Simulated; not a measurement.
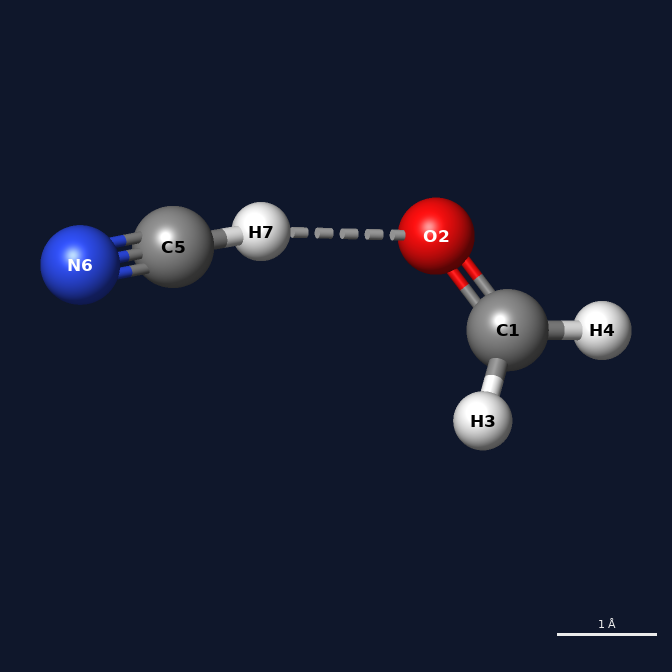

Two molecules or ions; the broken line marks their closest contact (measured against van der Waals radii). The geometry was computed by an optimisation with PBE0-D4/def2-TZVP. Program: an electronic-structure code.

Which two species are they?

Answer. CH2O and CHN (`C#N.C=O`).

How long is the contact?

Answer. O2···H7 is 2.04 Å.

Give the counterpoise-corrected interaction energy (kcal/mol, monomers kept as in the pair) with CCSD(T)/CBS (MP2 limit from def2-TZVPPD and def2-QZVPPD plus CCSD(T) − MP2); r2SCAN-D4/def2-TZVPPD; revPBE-D4/def2-TZVPPD.

```tsv
level	interaction energy (kcal/mol)
CCSD(T)/CBS (MP2 limit from def2-TZVPPD and def2-QZVPPD plus CCSD(T) − MP2)	−4.6
r2SCAN-D4/def2-TZVPPD	−4.5
revPBE-D4/def2-TZVPPD	−4.1
```

Cost: 6 of the runs behind this (inputs of 3 to 7 atoms) needed 1.4 to 3 s of wall time each (median 2.1 s), on 2 threads (processor not recorded). The program was a development build.
